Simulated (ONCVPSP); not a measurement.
# Molybdenum: generating and testing an ONCV potential

Task: generate the file, and judge it by its errors in other configurations, its logarithmic derivatives, its ghosts and its cutoff.

Method: ONCVPSP 4.0.1.1 (patched build), LDA (Perdew-Wang 92), scalar-relativistic.

**1. Settings**

Typed settings, in words:

```
element                 : molybdenum (Mo, Z = 42)
type                    : optimised norm-conserving Vanderbilt (ONCV)
frozen core             : [Ar] 3d10
valence charge          : 14
reference configuration : 4s2 4p6 4d4 5s2
partial waves           : 4s+5s: rc 2.00 bohr, ncon 4, nbas 8, qcut 7.4 1/bohr, 2 projectors; 4p: rc 1.85 bohr, ncon 4, nbas 7, qcut 6.1 1/bohr, 1 projector; 4d: rc 1.65 bohr, ncon 5, nbas 9, qcut 5.2 1/bohr, local
local potential         : the d channel
core correction         : Teter function, fcfact 5.5, rcfact 1.15
```

The nodes and maxima of the atom's own shells, from an earlier all-electron run, set the scale for the radii.

All-electron outer shells of the reference configuration (LDA (PZ), scalar-relativistic, ld1.x):

```json
{"shell": "3d", "level (eV)": "-224.24", "outermost node (bohr)": "–", "outermost maximum (bohr)": "0.32"}
{"shell": "4s", "level (eV)": "-67.11", "outermost node (bohr)": "0.51", "outermost maximum (bohr)": "0.99"}
{"shell": "4p", "level (eV)": "-41.15", "outermost node (bohr)": "0.52", "outermost maximum (bohr)": "1.06"}
{"shell": "4d", "level (eV)": "-5.80", "outermost node (bohr)": "0.53", "outermost maximum (bohr)": "1.37"}
{"shell": "5s", "level (eV)": "-5.08", "outermost node (bohr)": "1.33", "outermost maximum (bohr)": "2.82"}
{"shell": "5p", "level (eV)": "-1.55", "outermost node (bohr)": "1.52", "outermost maximum (bohr)": "3.76"}
```

**2. Generation**

File Mo.dat:

```
# ATOM AND REFERENCE CONFIGURATION
# atsym  z   nc   nv     iexc    psfile
  Mo 42.00    6    4  -001012      upf
#
#   n    l    f
    1    0    2.00
    2    0    2.00
    2    1    6.00
    3    0    2.00
    3    1    6.00
    3    2   10.00
    4    0    2.00
    4    1    6.00
    4    2    4.00
    5    0    2.00
#
# PSEUDOPOTENTIAL AND OPTIMIZATION
# lmax
    2
#
#   l,   rc,      ep,       ncon, nbas, qcut
    0    2.00    0.00    4    8    7.40
    1    1.85    0.00    4    7    6.10
    2    1.65    0.00    5    9    5.20
#
# LOCAL POTENTIAL
# lloc, lpopt,  rc(5),   dvloc0
    2    5    1.65    0.00
#
# VANDERBILT-KLEINMAN-BYLANDER PROJECTORs
# l, nproj, debl
    0    2    0.50
    1    1    1.20
    2    0    3.80
#
# MODEL CORE CHARGE
# icmod, fcfact, rcfact
    3    5.50    1.15
#
# LOG DERIVATIVE ANALYSIS
# epsh1, epsh2, depsh
   -4.00    5.00    0.02
#
# OUTPUT GRID
# rlmax, drl
    6.00    0.01
#
# TEST CONFIGURATIONS
# ncnf
    4
# nvcnf
#   n    l    f
    4
    4    0    2.00
    4    1    6.00
    4    2    5.00
    5    0    1.00
#
    4
    4    0    2.00
    4    1    6.00
    4    2    5.00
    5    0    0.00
#
    4
    4    0    2.00
    4    1    6.00
    4    2    4.00
    5    0    0.00
#
    5
    4    0    2.00
    4    1    6.00
    4    2    4.00
    5    0    1.00
    5    1    1.00
#
```

Started as:

```console
$ oncvpsp.x < Mo.dat > Mo.out
```

Output in Mo.out (without the consistency checks and plot data):

```text
ONCVPSP  (Optimized Norm-Conservinng Vanderbilt PSeudopotential)
scalar-relativistic version 4.0.1.1, modified

#   n    l    f        energy (Ha)
    1    0    2.00    -7.2756112E+02
    2    0    2.00    -1.0287695E+02
    2    1    6.00    -9.2050597E+01
    3    0    2.00    -1.7578344E+01
    3    1    6.00    -1.4031000E+01
    3    2   10.00    -8.2404665E+00
    4    0    2.00    -2.4665649E+00
    4    1    6.00    -1.5122459E+00
    4    2    4.00    -2.1308219E-01
    5    0    2.00    -1.8646393E-01

Reference configufation results
  iterations    24
  all-electron total energy (Ha)   -4.04441398D+03

Begin loop to  construct optimized pseudo wave functions
and semi-local pseudopoentials for all angular momenta

Calculating optimized projector #   1

 for l=   0

    Fraction of norm inside rc  0.977182
    Optimizing pswf for qcut=   7.40 a_B^-1,  ecut=  27.41 Ha
    Residual kinetic energy error=  2.68D-08 Ha

    Energy error per electron        Cutoff
         Ha          eV             Ha
         0.01000     0.27211       10.43
         0.00100     0.02721       15.36
         0.00010     0.00272       18.86
         0.00001     0.00027       21.70

Calculating optimized projector #   2

 for l=   0

    Fraction of norm inside rc  0.096450
    Optimizing pswf for qcut=   7.40 a_B^-1,  ecut=  27.41 Ha
    Residual kinetic energy error=  6.89D-08 Ha

    Energy error per electron        Cutoff
         Ha          eV             Ha
         0.01000     0.27211        4.62
         0.00100     0.02721       14.30
         0.00010     0.00272       18.71
         0.00001     0.00027       22.02

Calculating optimized projector #   1

 for l=   1

    Fraction of norm inside rc  0.908887
    Optimizing pswf for qcut=   6.11 a_B^-1,  ecut=  18.66 Ha
    Residual kinetic energy error=  1.04D-06 Ha

    Energy error per electron        Cutoff
         Ha          eV             Ha
         0.01000     0.27211        9.69
         0.00100     0.02721       12.48
         0.00010     0.00272       14.70
         0.00001     0.00027       16.53

Calculating optimized projector #   1

 for l=   2

    Fraction of norm inside rc  0.483127
    Optimizing pswf for qcut=   5.20 a_B^-1,  ecut=  13.53 Ha
    Residual kinetic energy error=  1.21D-02 Ha

    Energy error per electron        Cutoff
         Ha          eV             Ha
         0.01000     0.27211       14.02
         0.00100     0.02721       52.54
         0.00010     0.00272       99.99
         0.00001     0.00027      112.72

Construct Vanderbilt / Kleinmman-Bylander projectors

B matrix Hermiticity error, ll=   0
   1   2    2.0842E-04

  Orthonormal projector coefficients  8.8585E+00  5.4436E+00

Model core correction analysis
  based on d2Exc/dn_idn_j

d2excae - all-electron derivatives

   -3.143271D-02   -2.845370D-02   -1.625088D-02   -2.302298D-03
   -2.845385D-02   -2.706993D-02   -1.764615D-02   -3.052653D-03
   -1.625109D-02   -1.764625D-02   -1.807162D-02   -1.004285D-02
   -2.302308D-03   -3.052553D-03   -1.004103D-02   -2.295645D-02

d2excps - pseudofunction derivatives with no core correction

   -4.261518D-02   -3.454076D-02   -1.760706D-02   -3.371858D-03
   -3.454161D-02   -3.192115D-02   -1.952794D-02   -3.580740D-03
   -1.760743D-02   -1.952814D-02   -1.928795D-02   -1.012072D-02
   -3.372131D-03   -3.580676D-03   -1.011889D-02   -2.305135D-02

rms 2nd derivative error    3.855219E-03

rmatch, rhocmatch    0.7530   11.7749

Teter function model core charge with specified parameters

d2excps - pseudofunction derivatives with core correction

   -3.285442D-02   -2.961052D-02   -1.656612D-02   -2.520994D-03
   -2.961058D-02   -2.892878D-02   -1.879245D-02   -3.167710D-03
   -1.656628D-02   -1.879258D-02   -1.906879D-02   -1.004003D-02
   -2.521005D-03   -3.167613D-03   -1.003820D-02   -2.297608D-02

rms 2nd derivative error    8.695009E-04

Pseudoatom total energy  -68.675503

Diagnostic tests using Vanderbilt-Kleinman-Bylander pseudopotentials
  1 or more projectors used as specified by nproj input data

   l    rcore       rmatch      e in        delta e   norm test  slope test

   0   2.0084357   2.0694161  -2.4665649   0.0000020   1.0001430   1.0001280
   0   2.0084357   2.0694161  -0.1864639   0.0000015   1.0000242   1.0000187

   1   1.8581646   1.9145825  -1.5122459  -0.0000016   0.9999966   1.0000006

   2   1.6585270   1.7088834  -0.2130822   0.0000007   1.0000018   1.0000031

 Testing for bound ghosts
   n   l    E NL Schr. Eq   E Basis Diag.   E Cutoff

   1   0       -2.466563       -2.455990     65.74
   2   0       -0.186462       -0.161651     65.74

   2   1       -1.512248       -1.504476     45.18

 Testing for highly-localized positive-energy ghosts
       l    <radius>/rc     E Basis Diag.   E Cutoff

Test configuration 0

   n   l     f        eae           eps        diff
   1   0  2.0000 -727.56111573
   2   0  2.0000 -102.87695370
   2   1  6.0000  -92.05059676
   3   0  2.0000  -17.57834380
   3   1  6.0000  -14.03100008
   3   2 10.0000   -8.24046654
   4   0  2.0000   -2.46656488   -2.46656285    2.03D-06
   4   1  6.0000   -1.51224588   -1.51224753   -1.65D-06
   4   2  4.0000   -0.21308219   -0.21308151    6.75D-07
   5   0  2.0000   -0.18646393   -0.18646240    1.53D-06

    Total energies and differences
      AE_ref= -4.04441398D+03  AE_tst= -4.04441398D+03  dif=  0.00D+00
      PS_ref= -6.86755031D+01  PS_tst= -6.86755031D+01  dif=  2.84D-14
      PSP excitation error= -2.84D-14

Test configuration 1

   n   l     f        eae           eps        diff
   1   0  2.0000 -727.45945105
   2   0  2.0000 -102.76783304
   2   1  6.0000  -91.94205732
   3   0  2.0000  -17.47134622
   3   1  6.0000  -13.92398728
   3   2 10.0000   -8.13283902
   4   0  2.0000   -2.36756320   -2.36935297   -1.79D-03
   4   1  6.0000   -1.41815083   -1.41884537   -6.95D-04
   4   2  5.0000   -0.14452442   -0.14441082    1.14D-04
   5   0  1.0000   -0.15883059   -0.15890261   -7.20D-05

    Total energies and differences
      AE_ref= -4.04441398D+03  AE_tst= -4.04441928D+03  dif= -5.30D-03
      PS_ref= -6.86755031D+01  PS_tst= -6.86806472D+01  dif= -5.14D-03
      PSP excitation error= -1.61D-04

Test configuration 2

   n   l     f        eae           eps        diff
   1   0  2.0000 -727.71109662
   2   0  2.0000 -103.01559804
   2   1  6.0000  -92.19009425
   3   0  2.0000  -17.72022249
   3   1  6.0000  -14.17284827
   3   2 10.0000   -8.38138147
   4   0  2.0000   -2.61900844   -2.62200053   -2.99D-03
   4   1  6.0000   -1.67066801   -1.67188556   -1.22D-03
   4   2  5.0000   -0.39170803   -0.39161359    9.44D-05

    Total energies and differences
      AE_ref= -4.04441398D+03  AE_tst= -4.04415550D+03  dif=  2.58D-01
      PS_ref= -6.86755031D+01  PS_tst= -6.84166816D+01  dif=  2.59D-01
      PSP excitation error= -3.42D-04

Test configuration 3

   n   l     f        eae           eps        diff
   1   0  2.0000 -728.14659595
   2   0  2.0000 -103.45544165
   2   1  6.0000  -92.62956631
   3   0  2.0000  -18.15775274
   3   1  6.0000  -14.61036340
   3   2 10.0000   -8.81934095
   4   0  2.0000   -3.04557726   -3.04809470   -2.52D-03
   4   1  6.0000   -2.09099591   -2.09206350   -1.07D-03
   4   2  4.0000   -0.77384538   -0.77384542   -4.26D-08

    Total energies and differences
      AE_ref= -4.04441398D+03  AE_tst= -4.04357849D+03  dif=  8.35D-01
      PS_ref= -6.86755031D+01  PS_tst= -6.78397088D+01  dif=  8.36D-01
      PSP excitation error= -3.07D-04

Test configuration 4

   n   l     f        eae           eps        diff
   1   0  2.0000 -727.61185797
   2   0  2.0000 -102.92655608
   2   1  6.0000  -92.10020003
   3   0  2.0000  -17.62849038
   3   1  6.0000  -14.08112416
   3   2 10.0000   -8.29048301
   4   0  2.0000   -2.51706440   -2.51646585    5.99D-04
   4   1  6.0000   -1.56268516   -1.56176890    9.16D-04
   4   2  4.0000   -0.25946868   -0.25848644    9.82D-04
   5   0  1.0000   -0.21829758   -0.21773747    5.60D-04
   5   1  1.0000   -0.08168211   -0.08212007   -4.38D-04

    Total energies and differences
      AE_ref= -4.04441398D+03  AE_tst= -4.04428100D+03  dif=  1.33D-01
      PS_ref= -6.86755031D+01  PS_tst= -6.85433810D+01  dif=  1.32D-01
      PSP excitation error=  8.53D-04
```

It took 3.3 s on 1 thread of Neoverse-V2, shared host.

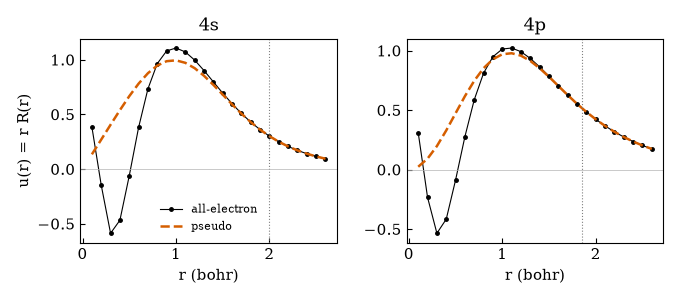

Bound waves of the atom and their pseudo partners (4s, 4p), with the matching radii dotted. The curves join 26 sampled radii, too few to resolve the innermost nodes.

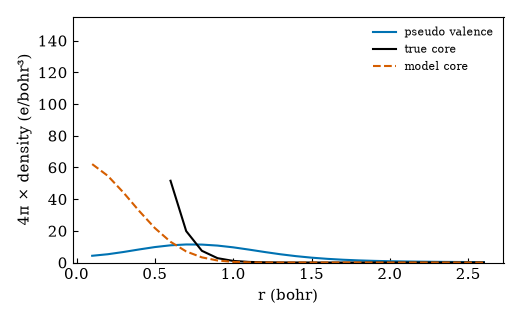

Valence density, true core and model core. The true core is left out near the nucleus, where the program caps it.

**3. The configuration tests of the same run**

Excitation and ionisation energies from 4s2 4p6 4d4 5s2, with the error of the potential.

```tsv
valence configuration	charge	ΔE all-electron (eV)	error AE − PS (meV)
4s2 4p6 4d5 5s1	0	-0.144	-4.4
4s2 4p6 4d5 5s0	+1	7.034	-9.3
4s2 4p6 4d4 5s0	+2	22.735	-8.4
4s2 4p6 4d4 5s1 5p1	0	3.618	+23
```

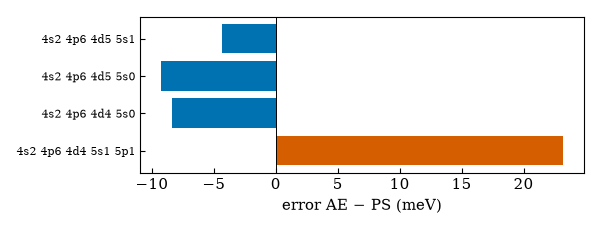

Error of the potential in each test configuration.

**4. Does it scatter like the atom?**

Taken from the files of the generation run. The phase is arctan(r·R′/R) of the radial function R, unwrapped, with energies in Ha. A pole is an energy at which the radial function vanishes at the test radius. The pseudo phase is shifted by a multiple of π to meet the all-electron one at the reference energy. Levels narrower than the energy grid can be missing from the poles. The last column is the largest difference on the grid between −0.5 and +0.5 Ha.

| channel | radius (bohr) | reference (Ha) | poles AE | poles PS | window around the reference with phases within 0.05 rad (Ha) | largest difference near zero (rad) |
| --- | --- | --- | --- | --- | --- | --- |
| s | 2.03 | -0.19 | -2.31, 3.60 | -2.31, 3.65 | the whole range | 0.001 |
| p | 1.88 | -1.51 | -1.06 | -1.06, 4.63 | below 0.8 | 0.017 |
| d | 1.68 | -0.21 | 1.34 | 1.39 | below 3.2 | 0.001 |

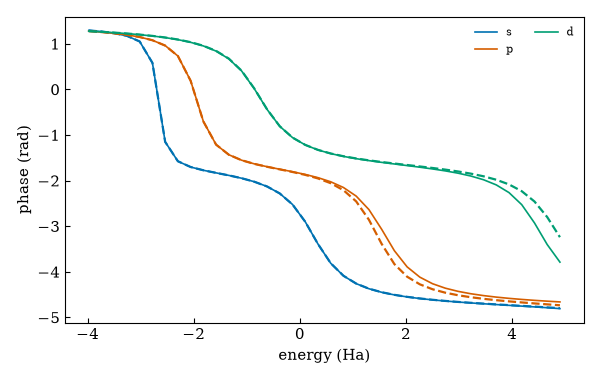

Phases by channel: all-electron solid, pseudo dashed.

**5. Plane-wave cutoff and ghosts**

Read off the output, the cutoffs (Ha) at which the residual kinetic energy of the hardest occupied pseudo-wave falls to 1 and 0.1 mHa per electron: 53 Ha and 100 Ha.

The program's own ghost test: no bound ghost flagged; no localised positive-energy state flagged.

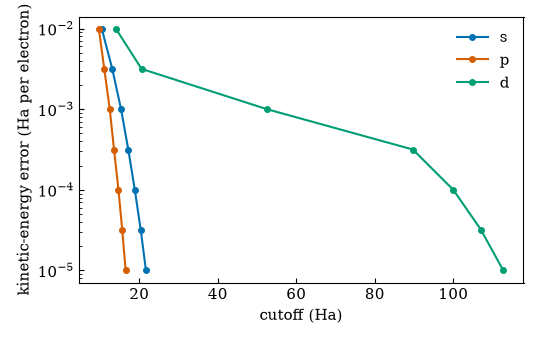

Convergence profile of the first projector's wave in each channel.

**6. Summary of results**

| quantity | value |
| --- | --- |
| cutoffs for 1 and 0.1 mHa per electron, occupied waves | 53 Ha and 100 Ha |
| bound ghosts | none found |
| GHOST(+) flags | none at low energy |
| largest test error (AE − PS) | +23 meV, for 4s2 4p6 4d4 5s1 5p1 |
| largest phase difference near zero energy, channels read | 0.017 rad |
| rms error of d²Exc/dn², without and with the model core | 3.86 and 0.87 mHa |

**Reading.** By total energies transferability is good: the largest error is 23 meV on 3.6 eV, for 4s2 4p6 4d4 5s1 5p1. It counts as hard, with 53 Ha needed at the looser tolerance. At the looser tolerance the 4d wave is the slowest; 4s needs 15 Ha. The program's ghost test flags no bound state. Near zero energy the phases of the channels with partial waves agree within 0.017 rad. These are tests on the free atom; a crystal test is still owed.
